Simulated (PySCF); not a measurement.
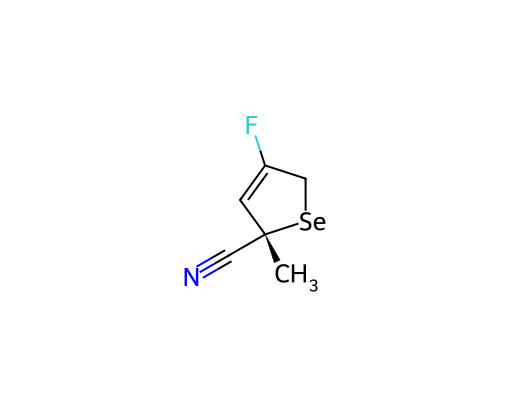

2D structure.

Question: Write the SMILES.

Answer: C[C@@]1(C#N)C=C(F)C[Se]1

Question: What is the molecular formula?

Answer: C6H6FNSe.

Question: An optimisation with GFN2-xTB gave a structure of which point group?

Answer: C1.

The parts below concern this one geometry. Atoms keep their numbers from picture to picture. The geometry was computed by an optimisation with GFN2-xTB. No frequency run is at hand to confirm it as a minimum.

Geometry

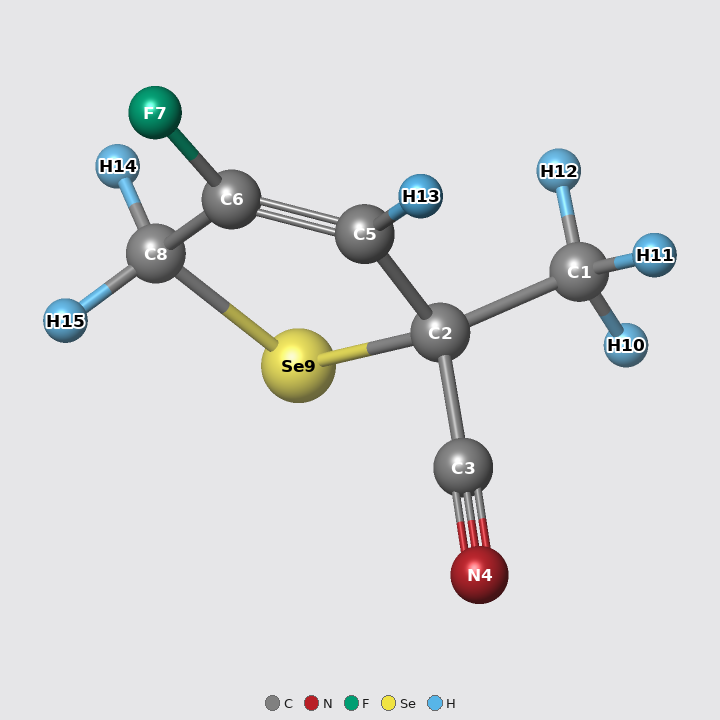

No frequency run is at hand to confirm it as a minimum.

Which atoms are bonded, and how long are the bonds?

```tsv
bond	length (Å)	order
C1–C2	1.526	single
C1–H10	1.089	single
C1–H11	1.089	single
C1–H12	1.088	single
C2–C3	1.441	single
C2–C5	1.497	single
C2–Se9	2.042	single
C3–N4	1.144	triple
C5–C6	1.321	double
C5–H13	1.078	single
C6–F7	1.344	single
C6–C8	1.491	single
C8–Se9	1.966	single
C8–H14	1.093	single
C8–H15	1.093	single
```

Charges

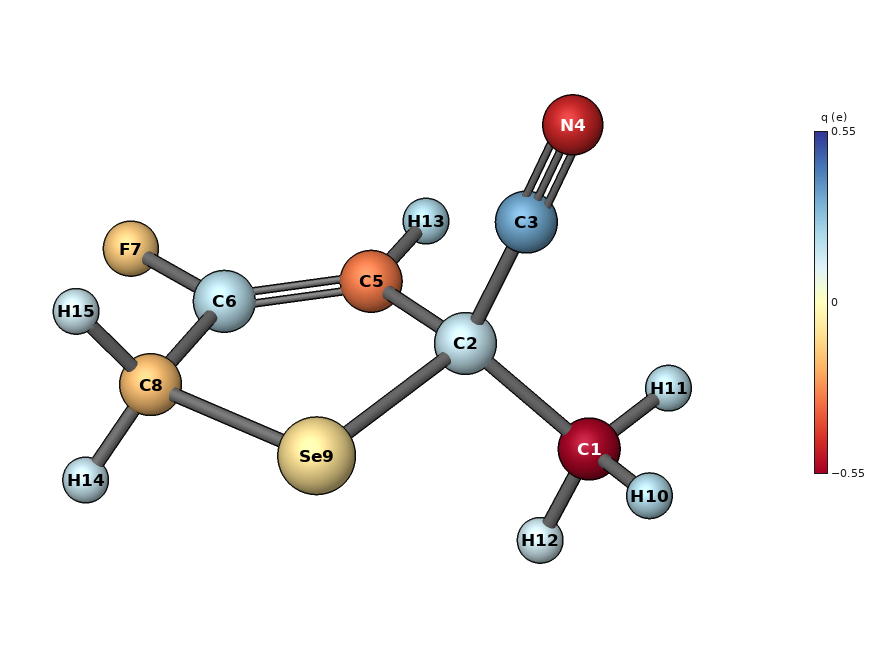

Atoms are coloured by their ESP-fitted charges. No frequency run is at hand to confirm it as a minimum. Level of theory: PBE0/pcSseg-1, gas phase (PySCF 2.14.0).

Question: Which atom carries the highest charge (most positive or least negative)?

Answer: C3 (0.34 e).

Question: And the lowest?

Answer: C1 (−0.54 e).

Give the ESP-fitted charges atom by atom.

```json
{"atom": "C1", "value (e)": "−0.54"}
{"atom": "C2", "value (e)": "0.17"}
{"atom": "C3", "value (e)": "0.34"}
{"atom": "N4", "value (e)": "−0.46"}
{"atom": "C5", "value (e)": "−0.30"}
{"atom": "C6", "value (e)": "0.19"}
{"atom": "F7", "value (e)": "−0.15"}
{"atom": "C8", "value (e)": "−0.18"}
{"atom": "Se9", "value (e)": "−0.10"}
{"atom": "H10", "value (e)": "0.20"}
{"atom": "H11", "value (e)": "0.18"}
{"atom": "H12", "value (e)": "0.14"}
{"atom": "H13", "value (e)": "0.21"}
{"atom": "H14", "value (e)": "0.16"}
{"atom": "H15", "value (e)": "0.15"}
```

Electronic properties

No frequency run is at hand to confirm it as a minimum. Level of theory: PBE0/pcSseg-1, gas phase (PySCF 2.14.0).

Question: What is the LUMO energy (Kohn–Sham orbital)?

Answer: −1.23 eV.

Question: Estimate the dipole moment.

Answer: 3.74 D.

Question: Estimate the HOMO energy (Kohn–Sham orbital).

Answer: −6.95 eV.

Quadrupole coupling

No frequency run is at hand to confirm it as a minimum. Electric field gradients from the ground-state density, PBE0/pcSseg-1 (PySCF 2.14.0), non-relativistic apart from any core potentials.

Give the largest field-gradient component, the quadrupole coupling constant and the asymmetry for 14N at N4 (Q = 20.44 mb), 2H at H10 (Q = 2.86 mb), 2H at H11 (Q = 2.86 mb).

| atom | V_zz (a.u.) | e²qQ/h (MHz) | η |
| --- | --- | --- | --- |
| N4 | −0.960 | −4.61 | 0.04 |
| H10 | 0.307 | 0.207 | 0.04 |
| H11 | 0.308 | 0.207 | 0.04 |

Ring current

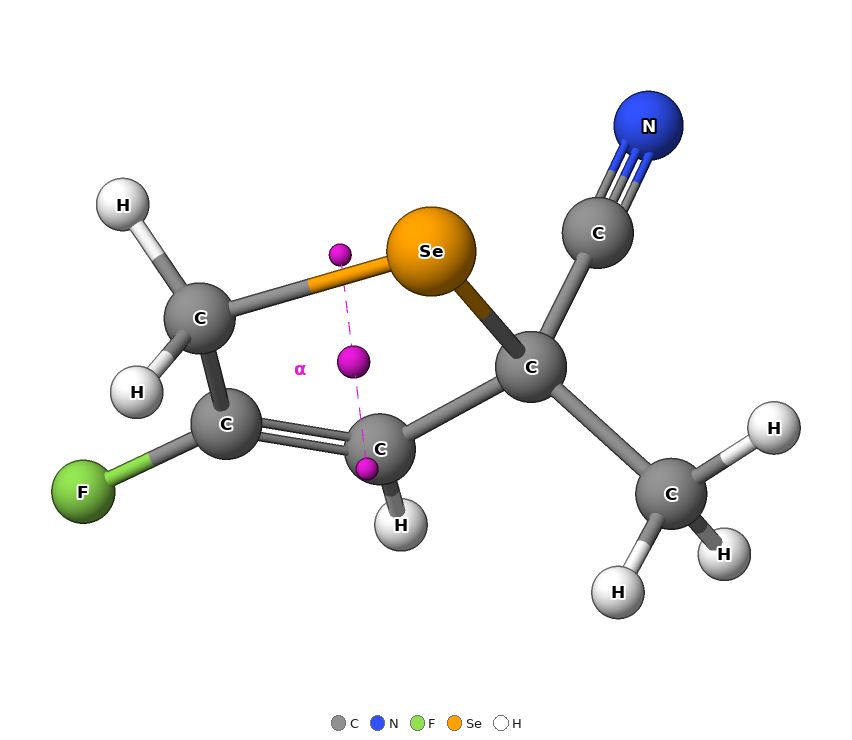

The small points mark where nucleus-independent chemical shifts (NICS) were computed: at the centre of each lettered ring and 1 Å above and below it. No frequency run is at hand to confirm it as a minimum. Level of theory: GIAO PBE0/pcSseg-1 NMR shielding, non-relativistic, gas phase (PySCF 2.14.0).

Give NICS(0), NICS(1) and the out-of-plane component NICS(1)zz for each ring (means of the two sides).

```tsv
ring	members	NICS(0)	NICS(1)	NICS(1)zz
α	C4Se	−8.3	−3.4	−0.7
```

Values in ppm.

Question: What do the values say about the ring currents?

Answer: Ring α: weak, as in a non-aromatic ring. NICS is one index among several.

The geometry is semi-empirical. Around Se such bond lengths and angles can be off by a tenth of an ångström or more and by several degrees, and values that hang on the shape move with them.

Timing: the PBE0/pcSseg-1 NMR shielding run behind this (15 atoms in its input) took 42 s of wall time on one thread (processor not recorded).
